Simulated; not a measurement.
# Calculations on BH₄OCl

### Relaxation

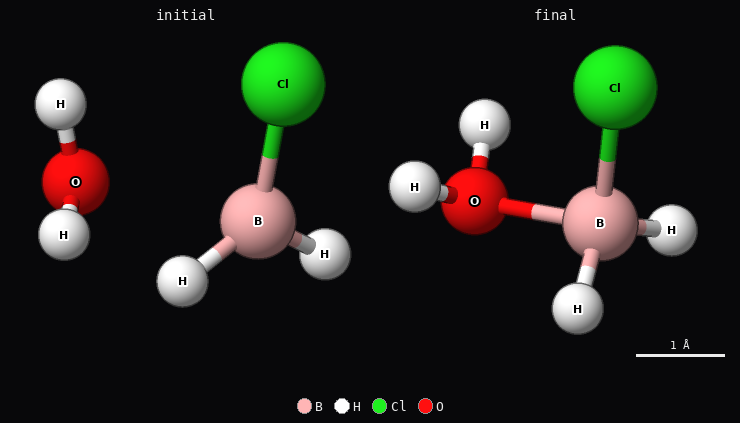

The structure of BH₄OCl before (left) and after (right) a relaxation, at one scale.

The picture is a ball-and-stick view, seen at a tilt.

The run was meant to prepare an end point of a later path (reaction) calculation, from a guessed geometry; whether the relaxed structure still is that end point isn't judged here.

All numbers below come from an electronic-structure code, RKS PBE/6-31G*. Set-up: no spin polarisation; force threshold 0.03 eV/Å; at most 50 steps.

### Summarise the run.

An H atom moves most after the best rigid fit: 0.77 Å. By element the largest moves are H 0.77 Å, O 0.59 Å, Cl 0.44 Å, B 0.37 Å. Some distances before and after: B–O 2.597 → 1.685 Å, B–Cl 1.766 → 1.859 Å, B–H 1.197 → 1.206 Å, H–O 0.993 → 0.986 Å. New bonds form, among them: B–O (2.60 → 1.69 Å). Among the angles between lasting bonds that change: H–B–Cl 118.6° → 113.2°, H–B–H 123.7° → 119.5°, H–B–Cl 117.0° → 113.2°. After 12 accepted moves (14 points after the start) the energy has fallen by 0.589 eV. Largest force component: 0.71 eV/Å at the start, 0.018 eV/Å at the end. The line search rejected the trial steps at points 11, 13 of the run, counted from 0. The forces were under the threshold at step 10 (counted from 0), but the run went on from there.

### Relaxation

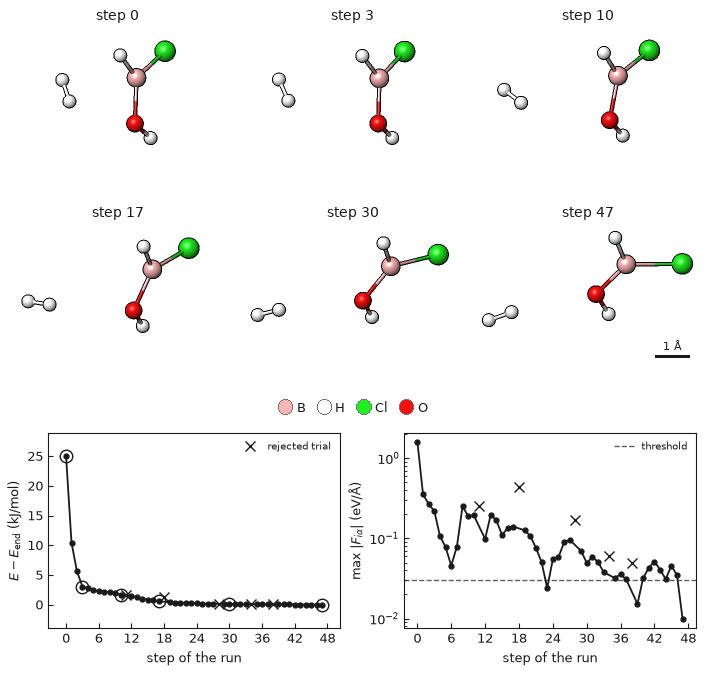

Frames of a relaxation of BH₄OCl, marked on the history of the run. The picture is a ball-and-stick view, seen face on.

The run was meant to prepare an end point of a later path (reaction) calculation, from a guessed geometry; whether the relaxed structure still is that end point isn't judged here.

Theory: RKS PBE/6-31G*. Set-up: no spin polarisation; force threshold 0.03 eV/Å; at most 50 steps.

What happens along the run?

Answer. An H atom moves most after the best rigid fit: 1.84 Å. By element the largest moves are H 1.84 Å, Cl 1.70 Å, O 0.97 Å, B 0.68 Å. Among the contacts that change: H–H 0.712 → 0.751 Å, B–O 1.379 → 1.354 Å. The energy falls by 24.9 kJ/mol in 42 accepted moves (47 points after the start). Largest force component: 1.6 eV/Å at the start, 0.0098 eV/Å at the end. The line search rejected the trial steps at points 11, 18, 28, 34, 38 of the run, counted from 0. The forces were under the threshold at step 23 (counted from 0), but the run went on from there. The run took 67 s on 1 thread of Arm Neoverse V1, with other jobs on the host, peak memory 0.12 GiB. From step 0 to 3: an H atom moves most (0.59 Å), energy −21.9 kJ/mol. From step 3 to 10: an H atom moves most (0.41 Å), energy −1.40 kJ/mol. From step 10 to 17: an H atom moves most (0.41 Å), energy −1.09 kJ/mol. From step 17 to 30: the Cl atom moves most (0.55 Å), energy −0.45 kJ/mol. From step 30 to 47: the Cl atom moves most (0.49 Å), energy −0.11 kJ/mol.

Limits of the set-up: the start holds two separate molecules, 2.2 Å apart at their closest, whose relative position is a soft coordinate and is computed without a dispersion correction.

### Path

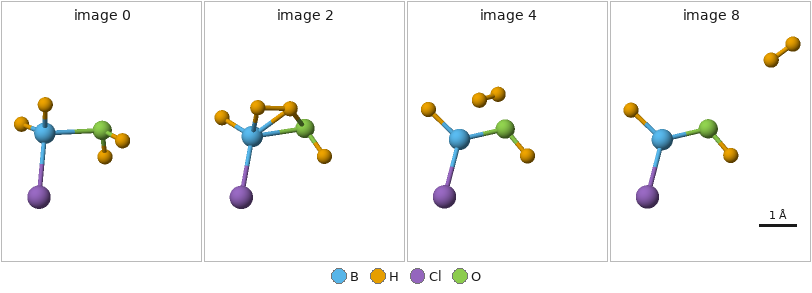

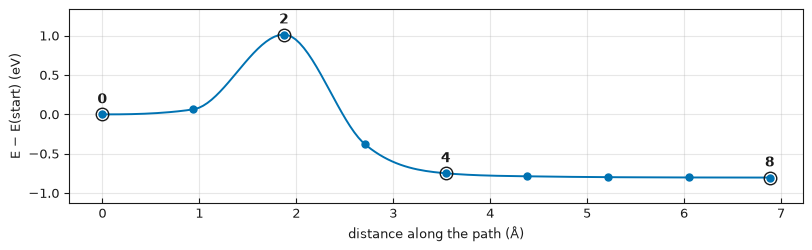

A search for the minimum-energy path of BH₄OCl by the nudged elastic band. Images are numbered from 0 (start) to 8 (end). Style: ball-and-stick. Shown at a tilt.

Computed with RKS PBE/6-31G* in the program. Settings: 7 movable images; climbing image; force threshold 0.03 eV/Å; iteration limit 60; starting path through a guess of the saddle point.

Question: Describe the mechanism and the energy profile.

Answer: Breaking: B–H (1.21 → 4.56 Å), H–O (0.99 → 2.61 Å). Forming: H–H (2.46 → 0.75 Å). The highest point, image 2, lies 1.01 eV above the start and 1.82 eV above the end; the end is at −0.80 eV relative to the start. The band converged in 24 iterations. The largest component of the band force went from 12 to 0.015 eV/Å. The climbing image converged on the top of the path. Its vibrational analysis gives one imaginary mode (1259i cm⁻¹), as a transition state must have.

Cost: 3.5 min on 1 thread of Arm Neoverse V1, with other jobs on the host, peak memory 0.1 GiB.
